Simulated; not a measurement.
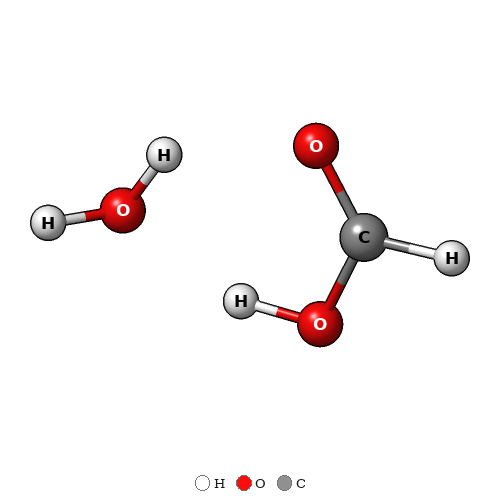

Harmonic vibrations computed with RKS PBE0-D4/def2-TZVP at a stationary point of the same level.

Is this a minimum or a saddle point?

A minimum: no imaginary frequency, and the lowest mode lies at 184 cm⁻¹.

How many vibrational modes are there, and where do they lie?

18 modes: 184, 199, 237, 294, 385, 647, 716, 966, 1080, 1250, 1396, 1470, 1629, 1804, 3063, 3282, 3656, 3915 cm⁻¹.

Timing: the PBE0-D4/def2-TZVP vibrational analysis behind this (8 atoms in its input) took 47 s of wall time on 2 threads (processor not recorded). The program was a development build.
